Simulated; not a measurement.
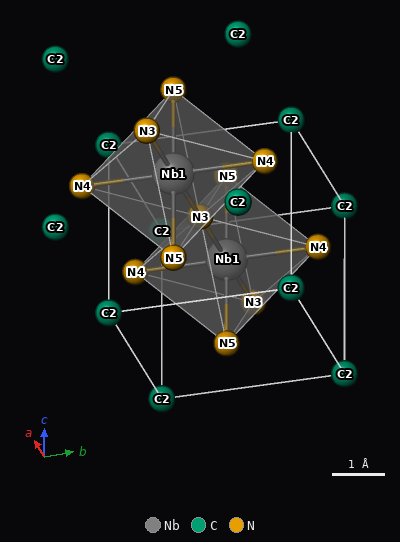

The structure as given in the input (polyhedral view of the cell of the calculation, repeated 2 × 1 × 1, seen at an oblique angle; polyhedra are completed across the faces of the cell; atoms are numbered from 1 in the order of the input).

## What a change does: single-point calculation on NbCN3

System: NbCN3 (5 atoms in the cell).
Method of run 1: DFT PBE, scalar-relativistic, plane waves, PAW, spin-polarised.

The structure was made by a generator, so it may or may not be a known phase. Text and figures count atoms from 1; the logs count them from 0 in places.

### Input, run 1
```yaml
crystal:
  lattice:
    - [3.72767746, 0.0, 0.0]
    - [0.0, 3.72767746, 0.0]
    - [0.0, 0.0, 3.72767746]
  atoms:
    - { symbol: Nb, position: [0.5, 0.5, 0.5] }
    - { symbol: C, position: [0.0, 0.0, 0.0] }
    - { symbol: "N", position: [0.0, 0.5, 0.5] }
    - { symbol: "N", position: [0.5, 0.0, 0.5] }
    - { symbol: "N", position: [0.5, 0.5, 0.0] }
basis:
  ecutwfc: 420
kpoints:
  mp_grid: { grid: [6, 6, 6] }
hamiltonian:
  xc: pbe
scf:
  occupations: { method: gaussian, width: 0.1 }
  lower_state_search: "off"
output:
  forces: true
  stress: true
  eigenvalues: true
  populations: true
magnetization:
  spin_polarized: true
```

Launched with:
```bash
dft run input.yaml --threads 1 --pin off --max-ram 2560MiB --backend cpu --events-out ev --progress --plain --runs-dir out
```

Hardware: 1 thread of Arm Neoverse V2, 24 GiB of memory available, shared host.

### Output, shortened to warnings, some set-up lines, iterations and results (run 1)
```
Basis set: ecut = 420 eV, 1021 PW (Γ), exchange–correlation on 50×50×50 points (8 copies of the dense FFT grid, shifted against one another)
Symmetry: 48 space group operations
k-points: 20 of 216
Initial density: superposition of atomic densities (chi_scale 0.1, normalization cell, long waves kept (reshape's long-wave potential 0.00 eV rms))
[...]
SCF iter   1: F=—  HF=-5946.525679 eV  |F-HF|=—  |Δ(HF+E_count)|=         —  Δρ=8.26e-2 (↑8.26e-2 ↓8.26e-2)  dr2=1.97e1  dr2_m=0.00e0  M=0.000 μB ∫|m|=0.000 μB  β_m=0.30  …
SCF iter   2: F=—  HF=-5943.118190 eV  |F-HF|=—  |Δ(HF+E_count)|=    3.41e0  Δρ=4.68e-2 (↑4.68e-2 ↓4.68e-2)  dr2=6.81e0  dr2_m=0.00e0  M=0.000 μB ∫|m|=0.000 μB  β_m=0.47  …
SCF iter   3: F=—  HF=-5942.593807 eV  |F-HF|=—  |Δ(HF+E_count)|=   5.24e-1  Δρ=5.14e-2 (↑5.14e-2 ↓5.14e-2)  dr2=8.12e0  dr2_m=0.00e0  M=0.000 μB ∫|m|=0.000 μB  β_m=0.48  …
SCF iter   4: F=—  HF=-5937.671650 eV  |F-HF|=—  |Δ(HF+E_count)|=    4.92e0  Δρ=1.03e-1 (↑1.03e-1 ↓9.60e-2)  dr2=3.87e0  dr2_m=4.18e0  M=5.484 μB ∫|m|=5.484 μB  ethr=3.10e-3  …
SCF iter   5: F=—  HF=-5940.936841 eV  |F-HF|=—  |Δ(HF+E_count)|=         —  Δρ=3.81e-2 (↑3.30e-2 ↓3.81e-2)  dr2=7.77e-1  dr2_m=4.58e-1  M=3.239 μB ∫|m|=3.295 μB  β_m=0.48  …
[... 13 lines ...]
SCF iter  19: F=—  HF=-5941.999907 eV  |F-HF|=—  |Δ(HF+E_count)|=   7.73e-4  Δρ=4.33e-5 (↑4.33e-5 ↓3.38e-5)  dr2=2.73e-7  dr2_m=5.48e-7  M=-0.281 μB ∫|m|=0.643 μB  β_m=0.92  …
SCF iter  20: F=-5941.999909 eV  HF=-5941.999909 eV  |F-HF|=2.90e-8  |Δ(HF+E_count)|=   1.86e-6  Δρ=1.34e-5 (↑1.34e-5 ↓1.02e-5)  dr2=9.06e-8  dr2_m=2.22e-8  M=-0.280 μB …
SCF iter  21: F=-5941.999909 eV  HF=-5941.999909 eV  |F-HF|=7.22e-10  |Δ(HF+E_count)|=   1.05e-8  Δρ=1.78e-6 (↑1.75e-6 ↓1.78e-6)  dr2=2.18e-9  dr2_m=3.67e-10  M=-0.280 μB …
SCF iter  22: F=-5941.999909 eV  HF=-5941.999909 eV  |F-HF|=4.09e-11  |Δ(HF+E_count)|=   1.59e-9  Δρ=3.63e-7 (↑3.29e-7 ↓3.63e-7)  dr2=1.85e-10  dr2_m=9.95e-12  M=-0.280 μB …
SCF 1 converged in 22 iterations: F = -5941.999909 eV  dr2 = 1.85e-10
SCF converged after 22 iterations
Magnetization: -0.2798 μB (15.8601 up, 16.1399 down)
Absolute magnetization: 0.6381 μB (∫|ρ↑−ρ↓|, with the PAW one-centre terms)
Spin contamination: 0.0715 ħ² per cell (⟨S²⟩ above its minimum at these occupations)
Per-site moments (μB) at R_I (Å): [(-0.005546479840738563, 0.7688334761250001), (-0.3909353877173622, 1.0872947291424262), (0.04810334962081253, 0.7688334761250001), (0.04810334962081277, 0.7688334761250001), (0.0481033496208126, 0.7688334761250001)]
Free energy (F): -5941.999909 eV
Harris-Foulkes:  -5941.999909 eV  (|F-HF|=4.09e-11)
Internal energy: -5941.986213 eV  (E = F + TS)
E sigma→0 (E₀):  -5941.993061 eV
Entropy (-TS):   -0.013697 eV (-2.739 meV/atom)
Fermi energy:    10.007057 eV
--- Per-component energies (eV) ---
  E_band       = -119.515957
  E_kinetic    = 869.874799
  E_local      = -1761.516097  (includes V_loc(G=0)·N_el)
  E_nonlocal   = 290.255992
  E_hartree    = 574.541022
  E_xc         = -402.117329
  E_vxc        = -498.997028  (∫ρ·V_xc dr)
  E_paw        = -3551.071286  (= ΣΔE_a)
  E_vpaw       = -168.216356  (= ΣTr[D̂ρ^β])
  E_aug_tail   = 0.000294  (compensation charges beyond the density's cutoff)
  E_ewald      = -1961.953609
  E_smearing   = -0.013697  (= −TS)
  E_closure    = -0.000000  (closes the sum)
  Σ components = -5941.999909   (vs F -5941.999909, Δ=0.00e0)
--- Forces (eV/Å), atoms counted from 1 ---
  atom   1  Nb     0.00000000    -0.00000000     0.00000000
  atom   2  C     -0.00000000     0.00000000    -0.00000000
  atom   3  N      0.00000000     0.00000000     0.00000000
  atom   4  N     -0.00000000    -0.00000000    -0.00000000
  atom   5  N      0.00000000    -0.00000000    -0.00000000
  max |Σ_I F_I| component: 7.82e-30 eV/Å
--- Stress (GPa, compression-positive) ---
       57.958461      -0.000000       0.000000
       -0.000000      57.958461       0.000000
        0.000000      -0.000000      57.958461
  P = ⅓ Tr σ = 57.9585 GPa (579.585 kbar)
--- Löwdin populations: 5 sites ---
  site symbol       q [e]    m [muB]
     0     Nb     12.0143    -0.0161
     1      C      3.8355    -0.4672
     2      N      5.3418     0.0679
     3      N      5.3418     0.0679
     4      N      5.3418     0.0679
  spilling = 0.003897 (of n_electrons = 32.000000)
```

For run 2 the input was changed thus:
```diff
-  populations: true
-magnetization:
-  spin_polarized: true
```

Predict how the results change.

With the same functional and potentials, run 2 lies 2.4 meV per atom higher. The SCF takes 8 iterations against 22. The two runs start from different initial densities, which also moves the count.

### Output, shortened to warnings, some set-up lines, iterations and results (run 2)
```
Basis set: ecut = 420 eV, 1021 PW (Γ), exchange–correlation on 50×50×50 points (8 copies of the dense FFT grid, shifted against one another)
Symmetry: 48 space group operations
k-points: 20 of 216
Initial density: superposition of atomic densities (neutral atoms: chi_scale 0, normalization atom), corrected by the library's trained network
[...]
SCF iter   1: F=—  HF=-5942.091782 eV  |F-HF|=—  |Δ(HF+E_count)|=         —  Δρ=3.52e-2  dr2=1.16e0  ethr=1.77e-3  ⟨swp⟩=5.4  Hψ=1988  notcnv=0
SCF iter   2: F=—  HF=-5942.000863 eV  |F-HF|=—  |Δ(HF+E_count)|=   9.09e-2  Δρ=1.43e-2  dr2=2.00e-1  ethr=1.77e-3  ⟨swp⟩=1.1  Hψ=584  notcnv=0
SCF iter   3: F=—  HF=-5941.989264 eV  |F-HF|=—  |Δ(HF+E_count)|=   1.16e-2  Δρ=5.31e-3  dr2=1.75e-2  ethr=6.24e-4  ⟨swp⟩=1.1  Hψ=419  notcnv=0  defer=1
SCF iter   4: F=—  HF=-5941.988396 eV  |F-HF|=—  |Δ(HF+E_count)|=   8.69e-4  Δρ=1.69e-3  dr2=3.33e-3  ethr=5.46e-5  ⟨swp⟩=1.2  Hψ=448  notcnv=0  defer=1
SCF iter   5: F=—  HF=-5941.988251 eV  |F-HF|=—  |Δ(HF+E_count)|=   1.45e-4  Δρ=9.79e-4  dr2=1.12e-3  ethr=1.04e-5  ⟨swp⟩=1.0  Hψ=442  notcnv=0  defer=2
SCF iter   6: F=—  HF=-5941.988186 eV  |F-HF|=—  |Δ(HF+E_count)|=   6.48e-5  Δρ=3.01e-4  dr2=7.80e-5  ethr=3.50e-6  ⟨swp⟩=1.1  Hψ=418  notcnv=0  defer=2
SCF iter   7: F=—  HF=-5941.987691 eV  |F-HF|=—  |Δ(HF+E_count)|=   4.95e-4  Δρ=2.37e-5  dr2=1.97e-7  ethr=2.44e-7  ⟨swp⟩=1.9  Hψ=465  notcnv=0  defer=2
SCF iter   8: F=-5941.987691 eV  HF=-5941.987691 eV  |F-HF|=5.00e-9  |Δ(HF+E_count)|=   1.74e-8  Δρ=9.28e-6  dr2=3.39e-8  ethr=3.13e-10  ⟨swp⟩=4.8  Hψ=1434  notcnv=0
SCF 1 converged in 8 iterations: F = -5941.987691 eV  dr2 = 3.39e-8
SCF converged after 8 iterations
Free energy (F): -5941.987691 eV
Harris-Foulkes:  -5941.987691 eV  (|F-HF|=5.00e-9)
Internal energy: -5941.968184 eV  (E = F + TS)
E sigma→0 (E₀):  -5941.977938 eV
Entropy (-TS):   -0.019507 eV (-3.901 meV/atom)
Fermi energy:    10.034101 eV
--- Per-component energies (eV) ---
  E_band       = -119.384902
  E_kinetic    = 869.679261
  E_local      = -1761.414637  (includes V_loc(G=0)·N_el)
  E_nonlocal   = 290.186440
  E_hartree    = 574.612532
  E_xc         = -402.041689
  E_vxc        = -498.899125  (∫ρ·V_xc dr)
  E_paw        = -3551.036777  (= ΣΔE_a)
  E_vpaw       = -168.162416  (= ΣTr[D̂ρ^β])
  E_aug_tail   = 0.000294  (compensation charges beyond the density's cutoff)
  E_ewald      = -1961.953609
  E_smearing   = -0.019507  (= −TS)
  E_closure    = -0.000000  (closes the sum)
  Σ components = -5941.987691   (vs F -5941.987691, Δ=0.00e0)
--- Forces (eV/Å), atoms counted from 1 ---
  atom   1  Nb     0.00000000    -0.00000000     0.00000000
  atom   2  C      0.00000000    -0.00000000    -0.00000000
  atom   3  N      0.00000000    -0.00000000     0.00000000
  atom   4  N      0.00000000    -0.00000000     0.00000000
  atom   5  N     -0.00000000    -0.00000000     0.00000000
  max |Σ_I F_I| component: 2.44e-29 eV/Å
--- Stress (GPa, compression-positive) ---
       57.842991       0.000000      -0.000000
        0.000000      57.842991       0.000000
        0.000000      -0.000000      57.842991
  P = ⅓ Tr σ = 57.8430 GPa (578.430 kbar)
```

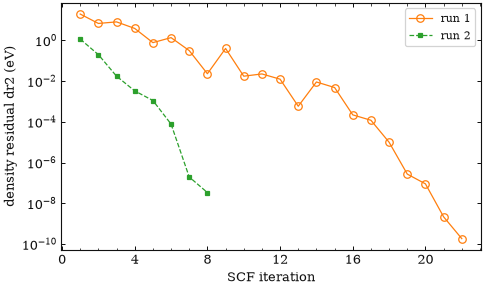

Convergence of the two runs: density residual dr2 against the SCF iteration. Run 1 takes 22 iterations in all, and run 2 takes 8.

### The two runs side by side

| quantity | run 1 | run 2 |
| --- | --- | --- |
| outcome | converged | converged |
| free energy per atom (eV) | −1188.4000 | −1188.3975 |
| energy per atom, smearing taken to zero (eV) | −1188.3986 | −1188.3956 |
| gap on the mesh (eV) | 0.00 | 0.00 |
| net moment of the cell (μB) | −0.28 | – |
| absolute moment of the cell (μB) | 0.64 | – |
| pressure (GPa) | 57.96 | 57.84 |
| largest force (eV/Å) | 0.000 | 0.000 |
| SCF iterations | 22 | 8 |
| irreducible k-points | 20 | 20 |
| plane waves at Γ | 1021 | 1021 |
| wall time (shared host) | 5.5 s | 1.3 s |

For both runs: The cell is under a pressure of 58 GPa at this level, so it is not at its equilibrium volume. For run 1: Warnings: spin is on but no starting moments are given.
